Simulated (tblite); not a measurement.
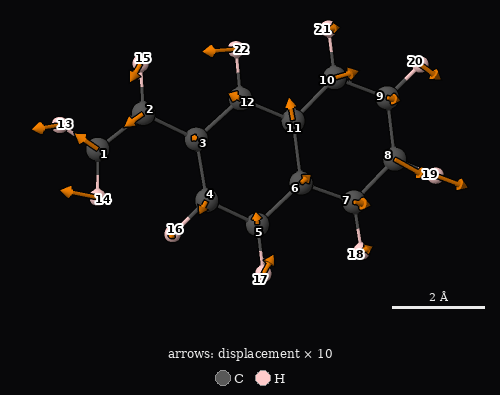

A relaxation of C12H10. The starting structure is drawn; orange arrows show the displacements, 10 times their true length. The two geometries are superimposed by the best rigid fit.

A ball-and-stick model, seen at a tilt.

The calculation used GFN2-xTB geometry optimisation, gas phase (tblite 0.8.0). 

Describe the change and its energy.

Answer. After 25 geometry steps the energy has fallen by 39.4 kJ/mol. The largest move after the best rigid fit is that of H14, 0.098 Å. By element the largest moves are H 0.098 Å, C 0.096 Å. Near-neighbour distances that change, for instance: C8–C9 1.361 → 1.404 Å, C3–C4 1.373 → 1.415 Å, C6–C11 1.378 → 1.419 Å, C10–C11 1.381 → 1.411 Å. Bond angles that change, for instance: C2–C1–H13 115.8° → 121.3°, C10–C11–C12 117.0° → 122.2°, C11–C10–H21 123.7° → 118.7°. Cost: 0.21 s on 2 threads of Intel(R) Xeon(R) Platinum 8375C CPU @ 2.90GHz, on a shared host.
